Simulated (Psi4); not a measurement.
# CH2BCl2 (SMILES [CH2]B(Cl)Cl), step by step

Wanted: a geometry optimisation (UHF/6-31G*), then the harmonic vibrations, then a single-point energy (UCCSD(T)/cc-pVDZ) of CH2BCl2. 

Program for the calculation: Psi4 1.11.

## Step 1: Starting point

The species is CH2BCl2 (6 atoms), meant as a doublet with charge 0. SMILES: `[CH2]B(Cl)Cl`. The coordinates come from a GFN2-xTB relaxation. The run starts from this shape.

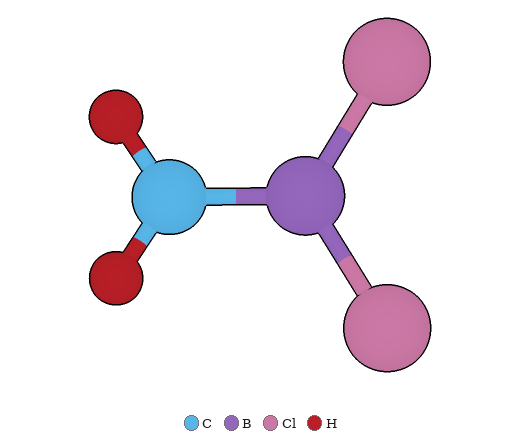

Viewed from a chosen angle; carbon blue, boron purple, chlorine pink, hydrogen red.

## Step 2: A structure relaxation at UHF/6-31G(d) (density fitting, Cartesian functions) (run 1)

File calc.py:

```python
import psi4

psi4.set_memory(1600000000)
psi4.set_num_threads(1)
psi4.core.set_output_file('output.dat', False)

mol = psi4.geometry("""
0 2
C     -0.17674608     1.59494775    -0.09690516
B      0.13229973    -1.20558858     0.07532448
Cl     2.08453799    -2.56056000     2.35208542
Cl    -1.45078054    -3.21398950    -1.99710036
H      0.77422079     2.89046839     1.15161800
H     -1.36355078     2.49472194    -1.48500348
units au
""")

psi4.set_options({
    'reference': 'uhf',
    'geom_maxiter': 60,
})

energy_value = psi4.optimize("hf/6-31G*")
print('E =', round(energy_value, 9))
print(mol.to_string(dtype='xyz', units='Angstrom'))
for k, v in sorted(psi4.core.scalar_variables().items()):
    print(f'{k:45s} {v:18.10f}')
```

On the command line:

```bash
python calc.py
```

output.dat:

```text
gradient() will perform analytic gradient computation.

   => Loading Basis Set <=

    Name: 6-31G*
    Role: ORBITAL
    Keyword: BASIS

         ---------------------------------------------------------
                                   SCF
                              UHF Reference
                        1 Threads,   1525 MiB Core
         ---------------------------------------------------------

  ==> Geometry <==

    Molecular point group: c1
    Full point group: C1

    Geometry (in Bohr), charge = 0, multiplicity = 2:

       Center              X                  Y                   Z               Mass
    ------------   -----------------  -----------------  -----------------  -----------------
         C           -0.396868435272     3.602424787664    -0.220573075570    12.000000000000
         B           -0.087822625272     0.801888457664    -0.048343435570    11.009305360000
         CL           1.864415634728    -0.553082962336     2.228417504430    34.968852682000
         CL          -1.670902895272    -1.206512462336    -2.120768275570    34.968852682000
         H            0.554098434728     4.897945427664     1.027950084430     1.007825032230
         H           -1.583673135272     4.502198977664    -1.608671395570     1.007825032230

  Running in c1 symmetry.

  Rotational constants: A =      0.22664  B =      0.10700  C =      0.07269 [cm^-1]
  Rotational constants: A =   6794.53235  B =   3207.83423  C =   2179.05783 [MHz]
  Nuclear repulsion =  170.956222992899512

  Charge       = 0
  Multiplicity = 2
  Electrons    = 47
  Nalpha       = 24
  Nbeta        = 23

  ==> Algorithm <==

  SCF Algorithm Type is DF.
  DIIS enabled.
  MOM disabled.
  Fractional occupation disabled.
  Guess Type is SAD.
  Energy threshold   = 1.00e-08
  Density threshold  = 1.00e-08
  Integral threshold = 1.00e-12

  ==> Primary Basis <==

  Basis Set: 6-31G*
    Blend: 6-31G*
    Number of shells: 32
    Number of basis functions: 72
    Number of Cartesian functions: 72
    Spherical Harmonics?: false
    Max angular momentum: 2

   => Loading Basis Set <=

    Name: (6-31G* AUX)
    Role: JKFIT
    Keyword: DF_BASIS_SCF

  ==> Integral Setup <==

  DFHelper Memory: AOs need 0.021 GiB; user supplied 1.118 GiB.
  SCF_SUBTYPE=INCORE selected. In-core MEM_DF algorithm will be used.
  Using in-core AOs.

  ==> MemDFJK: Density-Fitted J/K Matrices <==

    J tasked:                   Yes
    K tasked:                   Yes
    wK tasked:                   No
    Memory [MiB]:              1144
    Algorithm:                 Core
    Schwarz Cutoff:           1E-12
    Mask sparsity (%):       1.4275
    Fitting Condition:        1E-10

   => Auxiliary Basis Set <=

  Basis Set: (6-31G* AUX)
    Blend: CC-PVDZ-JKFIT
    Number of shells: 138
    Number of basis functions: 472
    Number of Cartesian functions: 472
    Spherical Harmonics?: false
    Max angular momentum: 3

  Minimum eigenvalue in the overlap matrix is 6.3238589511E-03.
  Reciprocal condition number of the overlap matrix is 1.0014739606E-03.
    Using symmetric orthogonalization.

  ==> Pre-Iterations <==

  SCF Guess: Superposition of Atomic Densities via on-the-fly atomic UHF (no occupation information).

   -------------------------
    Irrep   Nso     Nmo
   -------------------------
     A         72      72
   -------------------------
    Total      72      72
   -------------------------

  ==> Iterations <==

                           Total Energy        Delta E     RMS |[F,P]|

   @DF-UHF iter SAD:  -982.20169790971590   -9.82202e+02   0.00000e+00
   @DF-UHF iter   1:  -982.68998985088535   -4.88292e-01   3.36928e-03 ADIIS/DIIS
   @DF-UHF iter   2:  -982.73084283564799   -4.08530e-02   1.13894e-03 ADIIS/DIIS
   @DF-UHF iter   3:  -982.73610852251545   -5.26569e-03   4.19837e-04 ADIIS/DIIS
   @DF-UHF iter   4:  -982.73735589493219   -1.24737e-03   1.43763e-04 ADIIS/DIIS
   @DF-UHF iter   5:  -982.73754300275823   -1.87108e-04   7.48077e-05 DIIS
   @DF-UHF iter   6:  -982.73760432813572   -6.13254e-05   2.84742e-05 DIIS
   @DF-UHF iter   7:  -982.73761293706013   -8.60892e-06   1.01496e-05 DIIS
   @DF-UHF iter   8:  -982.73761404313939   -1.10608e-06   3.54955e-06 DIIS
   @DF-UHF iter   9:  -982.73761416629338   -1.23154e-07   1.19567e-06 DIIS
   @DF-UHF iter  10:  -982.73761418065624   -1.43629e-08   4.25336e-07 DIIS
   @DF-UHF iter  11:  -982.73761418285267   -2.19643e-09   1.00216e-07 DIIS
   @DF-UHF iter  12:  -982.73761418297318   -1.20508e-10   2.43878e-08 DIIS
   @DF-UHF iter  13:  -982.73761418297818   -5.00222e-12   9.41139e-09 DIIS
  Energy and wave function converged.

  ==> Post-Iterations <==

   @Spin Contamination Metric:   7.385082587E-03
   @S^2 Expected:                7.500000000E-01
   @S^2 Observed:                7.573850826E-01
   @S   Expected:                5.000000000E-01
   @S   Observed:                5.000000000E-01

    Orbital Energies [Eh]
    ---------------------

    Alpha Occupied:

       1A   -104.825958     2A   -104.825837     3A    -11.263615
       4A    -10.562602     5A    -10.562478     6A     -8.031290
       7A     -8.031165     8A     -8.029871     9A     -8.029749
[... 4 lines of this table left out ...]
      22A     -0.468969    23A     -0.450244    24A     -0.414436

    Alpha Virtual:

      25A      0.135772    26A      0.246072    27A      0.252730
      28A      0.256458    29A      0.348843    30A      0.387894
      31A      0.482741    32A      0.540021    33A      0.582970
[... 12 lines of this table left out ...]
      70A      4.601020    71A      4.716211    72A      4.750870

    Beta Occupied:

[... 15 lines left out ...]
    Final Occupation by Irrep:
[... 11 lines left out ...]
    One-Electron Energy =               -1696.0405642396258372
[... 25 lines left out ...]
 Dipole X            :          0.4660981           -0.5601819           -0.0940837
[... 109 lines left out ...]
	                                 ==> Convergence Check <==
[... 8 lines left out ...]
	  Convergence Criteria     1.00e-06 *    3.00e-04 *             o    1.20e-03 *             o~
[... 107 lines left out ...]
   @DF-UHF iter   1:  -982.73889525344362   -3.12386e-02   1.61033e-04 ADIIS/DIIS
[... 2 lines left out ...]
   @DF-UHF iter   4:  -982.73899424470414   -2.08550e-06   6.35534e-06 DIIS
[... 2 lines left out ...]
   @DF-UHF iter   7:  -982.73899479644786   -9.52298e-09   3.01101e-07 DIIS
[... 2 lines left out ...]
   @DF-UHF iter  10:  -982.73899479754300   -2.29647e-11   1.43874e-08 DIIS
[... 5 lines left out ...]
   @Spin Contamination Metric:   7.565107834E-03
[... 2 lines left out ...]
   @S   Expected:                5.000000000E-01
[... 9 lines left out ...]
  @DF-UHF Final Energy:  -982.73899479754425
[... 5 lines left out ...]
    Two-Electron Energy =                 539.7705556203453625
[... 25 lines left out ...]
 Dipole Y            :         -4.3075699            5.1748554            0.8672854
[... 89 lines left out ...]
	Measures of convergence in internal coordinates in au.
[... 80 lines left out ...]
                           Total Energy        Delta E     RMS |[F,P]|
[... 3 lines left out ...]
   @DF-UHF iter   2:  -982.73902543739655   -2.99111e-07   3.35260e-06 DIIS
[... 2 lines left out ...]
   @DF-UHF iter   5:  -982.73902550141554   -3.53793e-09   2.64788e-07 DIIS
[... 2 lines left out ...]
   @DF-UHF iter   8:  -982.73902550253752   -1.61435e-11   1.40348e-08 DIIS
[... 5 lines left out ...]
   @Spin Contamination Metric:   7.531459113E-03
[... 2 lines left out ...]
   @S   Expected:                5.000000000E-01
[... 9 lines left out ...]
  @DF-UHF Final Energy:  -982.73902550254104
[... 5 lines left out ...]
    Two-Electron Energy =                 539.8969879854413421
[... 25 lines left out ...]
 Dipole Y            :         -4.2889533            5.1571847            0.8682314
[... 89 lines left out ...]
	Measures of convergence in internal coordinates in au.
[... 80 lines left out ...]
                           Total Energy        Delta E     RMS |[F,P]|
[... 3 lines left out ...]
   @DF-UHF iter   2:  -982.73902691053092   -8.92137e-08   1.57871e-06 DIIS
[... 2 lines left out ...]
   @DF-UHF iter   5:  -982.73902694276399   -2.35855e-09   1.67911e-07 DIIS
[... 2 lines left out ...]
   @DF-UHF iter   8:  -982.73902694332116   -4.77485e-12   7.42325e-09 DIIS
[... 5 lines left out ...]
   @S^2 Expected:                7.500000000E-01
[... 2 lines left out ...]
   @S   Observed:                5.000000000E-01
[... 12 lines left out ...]
    Nuclear Repulsion Energy =            168.5426571355572776
[... 2 lines left out ...]
    Total Energy =                       -982.7390269433211643
[... 25 lines left out ...]
 Dipole Z            :          0.2628084           -0.3166165           -0.0538081
[... 93 lines left out ...]
	   Step    Total Energy     Delta E     Max Force     RMS Force      Max Disp      RMS Disp
[... 77 lines left out ...]
   @DF-UHF iter   0:  -982.73905831913657   -9.82739e+02   4.88585e-05
[... 2 lines left out ...]
   @DF-UHF iter   3:  -982.73902610728805   -1.53792e-07   1.40870e-06 DIIS
[... 2 lines left out ...]
   @DF-UHF iter   6:  -982.73902614628832   -1.33241e-09   7.53999e-08 DIIS
[... 2 lines left out ...]
   @DF-UHF iter   9:  -982.73902614637007   -7.95808e-13   2.86993e-09 DIIS
[... 5 lines left out ...]
   @S^2 Expected:                7.500000000E-01
[... 2 lines left out ...]
   @S   Observed:                5.000000000E-01
[... 37 lines left out ...]
    Final Occupation by Irrep:
              A
    DOCC [    23 ]
    SOCC [     1 ]
    NA   [    24 ]
    NB   [    23 ]

  @DF-UHF Final Energy:  -982.73902614637007

   => Energetics <=

    Nuclear Repulsion Energy =            168.5496853883164476
    One-Electron Energy =               -1691.2184198590855431
    Two-Electron Energy =                 539.9297083243990301
    Total Energy =                       -982.7390261463700654

  UHF NO Occupations:
  HONO-2 :   22  A 1.9993146
  HONO-1 :   23  A 1.9975069
  HONO-0 :   24  A 1.0000000
  LUNO+0 :   25  A 0.0024931
  LUNO+1 :   26  A 0.0006854
  LUNO+2 :   27  A 0.0003619
  LUNO+3 :   28  A 0.0001756

Computation Completed

Properties will be evaluated at   0.000000,   0.000000,   0.000000 [a0]

Properties computed using the SCF density matrix

 Multipole Moments:

 ------------------------------------------------------------------------------------
     Multipole            Electronic (a.u.)      Nuclear  (a.u.)        Total (a.u.)
 ------------------------------------------------------------------------------------

 L = 1.  Multiply by 2.5417464519 to convert [e a0] to [Debye]
 Dipole X            :          0.4668108           -0.5635540           -0.0967431
 Dipole Y            :         -4.2855441            5.1536266            0.8680825
 Dipole Z            :          0.2660019           -0.3180798           -0.0520778
 Magnitude           :                                                    0.8750078

 ------------------------------------------------------------------------------------

	total time  =          1 seconds =       0.02 minutes

         ------------------------------------------------------------
                                   SCF GRAD
         ------------------------------------------------------------

  ==> Geometry <==

    Molecular point group: c1
    Full point group: C1

    Geometry (in Bohr), charge = 0, multiplicity = 2:

       Center              X                  Y                   Z               Mass
    ------------   -----------------  -----------------  -----------------  -----------------
         C           -0.402347516826     3.664267804102    -0.224791293038    12.000000000000
         B           -0.091092527905     0.799586829509    -0.046357162072    11.009305360000
         CL           1.893040345486    -0.558362157310     2.263439000631    34.968852682000
         CL          -1.696413781328    -1.223512034332    -2.154920168632    34.968852682000
         H            0.561880947962     4.931218840799     1.039070695182     1.007825032230
         H           -1.598538764914     4.530728008419    -1.621437039816     1.007825032230

  Nuclear repulsion =  168.549685388316448

   => Auxiliary Basis Set <=

  Basis Set: (6-31G* AUX)
    Blend: CC-PVDZ-JKFIT
    Number of shells: 138
    Number of basis functions: 472
    Number of Cartesian functions: 472
    Spherical Harmonics?: false
    Max angular momentum: 3

  -Total Gradient:
     Atom            X                  Y                   Z
    ------   -----------------  -----------------  -----------------
       1        0.000105948049     0.000086760460    -0.000099460823
       2       -0.000304282998    -0.000043937979     0.000255955641
       3        0.000077505426     0.000002883813    -0.000104503078
       4        0.000115185142     0.000010375832    -0.000055641101
       5        0.000004740544    -0.000027063997     0.000006270292
       6        0.000000903837    -0.000029018123    -0.000002620945

	total time  =          0 seconds =       0.00 minutes

    			-----------------------------------------

    			 OPTKING 3.0: for geometry optimizations

    			        with contributions from

    			-----------------------------------------

	                            ===> Fragment 1 <==

	 Z (Atomic Numbers)          Masses                          Geom
	       6.000000            12.000000         -0.40234752  3.66426780 -0.22479129
	       5.000000            11.009305         -0.09109253  0.79958683 -0.04635716
	      17.000000            34.968853          1.89304035 -0.55836216  2.26343900
	      17.000000            34.968853         -1.69641378 -1.22351203 -2.15492017
	       1.000000             1.007825          0.56188095  4.93121884  1.03907070
	       1.000000             1.007825         -1.59853876  4.53072801 -1.62143704

	 - Coordinate -           - BOHR/RAD -       - ANG/DEG -
	 R(1,2)           =         2.887060           1.527766
	 R(1,5)           =         2.032793           1.075708
	 R(1,6)           =         2.032793           1.075708
[... 11 lines of this table left out ...]
	 D(4,2,1,6)       =         0.002417           0.138501

	        --- Internal Coordinate Step in ANG or DEG, aJ/ANG or AJ/DEG ---
	-------------------------------------------------------------------------------
	           Coordinate      Previous         Force          Change          New
	           ----------      --------        ------          ------        ------
	               R(1,2)       1.52777       -0.00020       -0.00005       1.52772
	               R(1,5)       1.07571        0.00009        0.00002       1.07573
	               R(1,6)       1.07571        0.00009        0.00002       1.07573
[... 11 lines of this table left out ...]
	           D(4,2,1,6)       0.13850       -0.00001       -0.15410      -0.01560
	-------------------------------------------------------------------------------

	                                 ==> Convergence Check <==

	Measures of convergence in internal coordinates in au.

	Criteria marked as inactive (o), active & met (*), and active & unmet ( ).

	----------------------------------------------------------------------------------------------
	   Step    Total Energy     Delta E     Max Force     RMS Force      Max Disp      RMS Disp
	----------------------------------------------------------------------------------------------
	  Convergence Criteria     1.00e-06 *    3.00e-04 *             o    1.20e-03 *             o
	----------------------------------------------------------------------------------------------
	     5    -982.73902615    7.97e-07 *    1.81e-04 *    9.49e-05 o    2.69e-03      1.33e-03 o  ~
	----------------------------------------------------------------------------------------------

Next Geometry in Ang
	Fragment 1 (Ang)

	    C  -0.2127368510   1.9389473755  -0.1190821225
	    B  -0.0466013977   0.4231581038  -0.0258284946
	   Cl   1.0012604391  -0.2954557944   1.1983074226
	   Cl  -0.8983652972  -0.6474583740  -1.1399500993
	    H   0.2969573978   2.6095084751   0.5500558606
	    H  -0.8461569127   2.3975897846  -0.8577374550

    Final optimized geometry and variables:
    Molecular point group: c1
    Full point group: C1

    Geometry (in Bohr), charge = 0, multiplicity = 2:

    C           -0.402347516826     3.664267804102    -0.224791293038
    B           -0.091092527905     0.799586829509    -0.046357162072
    CL           1.893040345486    -0.558362157310     2.263439000631
    CL          -1.696413781328    -1.223512034332    -2.154920168632
    H            0.561880947962     4.931218840799     1.039070695182
    H           -1.598538764914     4.530728008419    -1.621437039816

[set-up sections that repeat, and orbital energies of the middle runs, are left out above]
```

Standard output:

```text
Some dependencies such as QCElemental have not yet finished migration to pydantic v2. If issues are encountered please downgrade pydantic or upgrade QCElemental as appropriate
	Previous geometry is closer to target in internal coordinates, so using that one.

	Best geometry has RMS(Delta(q)) = 3.19e-06

	Energy has increased in a minimization.
	Energy ratio indicates iffy step.
	Intrafrag trust radius decreased to   0.25.
	Previous geometry is closer to target in internal coordinates, so using that one.

	Best geometry has RMS(Delta(q)) = 1.65e-06

Optimizer: Optimization complete!
E = -982.739026146
6
0 2 BCCl2H2
C                    -0.212913136674     1.939047015723    -0.118954429433
B                    -0.048204089829     0.423123128128    -0.024531153720
Cl                    1.001753809710    -0.295472528949     1.197760336876
Cl                   -0.897703512945    -0.647454685549    -1.140334644053
H                     0.297334592771     2.609488631377     0.549852532166
H                    -0.845910284765     2.397558009799    -0.858027530007

CURRENT ENERGY                                   -982.7390261464
CURRENT REFERENCE ENERGY                         -982.7390261464
DD SOLVATION ENERGY                                 0.0000000000
HF KINETIC ENERGY                                 982.3692066836
HF POTENTIAL ENERGY                             -1965.1082328300
HF TOTAL ENERGY                                  -982.7390261464
HF VIRIAL RATIO                                     2.0003764567
NUCLEAR REPULSION ENERGY                          168.5496853883
ONE-ELECTRON ENERGY                             -1691.2184198591
OPTIMIZATION ITERATIONS                             5.0000000000
PCM POLARIZATION ENERGY                             0.0000000000
PE ENERGY                                           0.0000000000
SCF ITERATION ENERGY                             -982.7390261464
SCF ITERATIONS                                      9.0000000000
SCF TOTAL ENERGY                                 -982.7390261464
TWO-ELECTRON ENERGY                               539.9297083244
```

Wall time 6.9 s (1 thread of AMD EPYC 9R14 (Zen 4), shared host); peak memory 0.25 GiB.

Step by step:

| step | energy from the first frame kept (eV) | largest force (eV/Å) |
| --- | --- | --- |
| 0 | 0.0000 | 1.4254 |
| 1 | -0.0376 | 0.0839 |
| 2 | -0.0384 | 0.0255 |
| 3 | -0.0384 | 0.0077 |
| 4 | -0.0384 | 0.0206 |

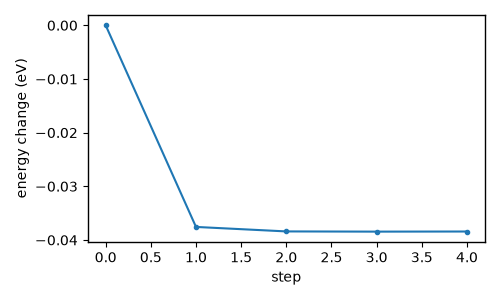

Energy along the run.

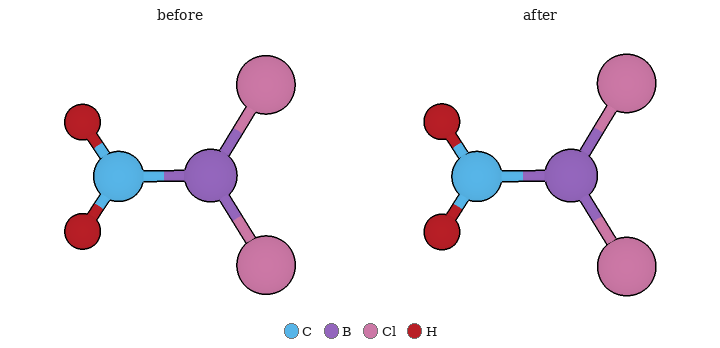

Before and after, at one scale.

After the run. Bond lengths: C1–B2 1.528 Å, B2–Cl3 1.764 Å, B2–Cl4 1.764 Å, C1–H5 1.076 Å, C1–H6 1.076 Å. Angles: C1–B2–Cl3 120.7°, C1–B2–Cl4 120.7°, Cl3–B2–Cl4 118.5°, B2–C1–H5 121.9°, B2–C1–H6 121.9°, H5–C1–H6 116.1°.

(Part 1 of 2 ends here.)
